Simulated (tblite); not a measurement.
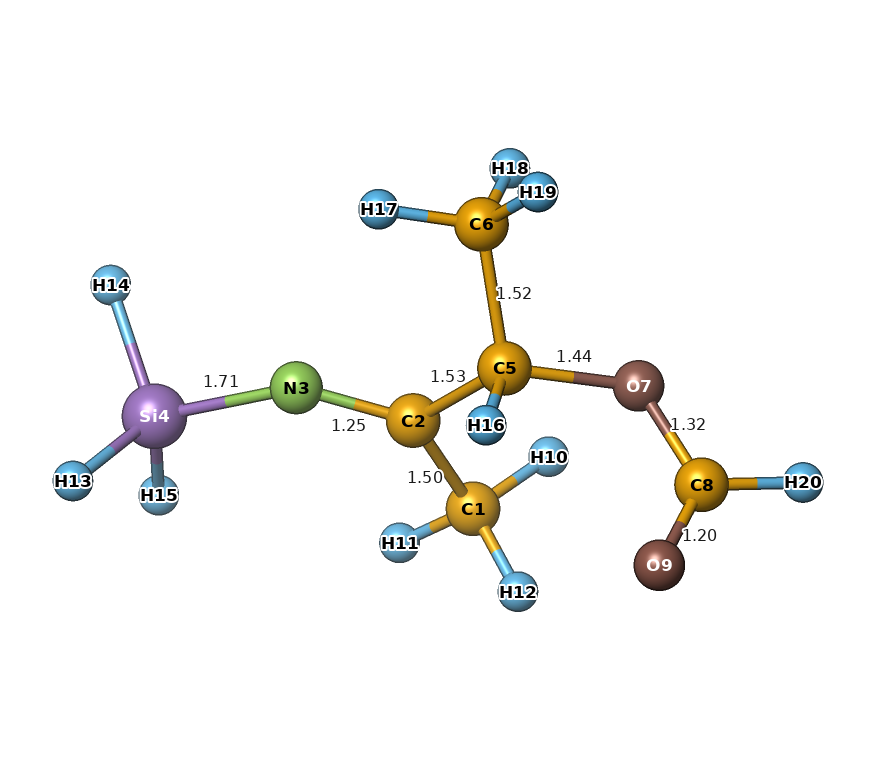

Bond lengths are marked in Å; every bond is drawn as one stick. The geometry was computed by an optimisation with GFN2-xTB. A GFN2-xTB frequency run at this geometry shows a minimum.

Question: Which of the marked bonds are single, double, triple or aromatic?

Answer: C1–C2 single; C2–N3 double; C2–C5 single; N3–Si4 single; C5–C6 single; C5–O7 single; O7–C8 single; C8–O9 double.

Question: Give the structure as SMILES.

Answer: C/C(=N\[SiH3])[C@H](C)OC=O

Timing: the GFN2-xTB harmonic vibrations run behind this (20 atoms in its input) took 0.67 s of wall time on one thread of Arm Neoverse V2, with a peak memory of 0.18 GiB. The host was shared with other jobs.
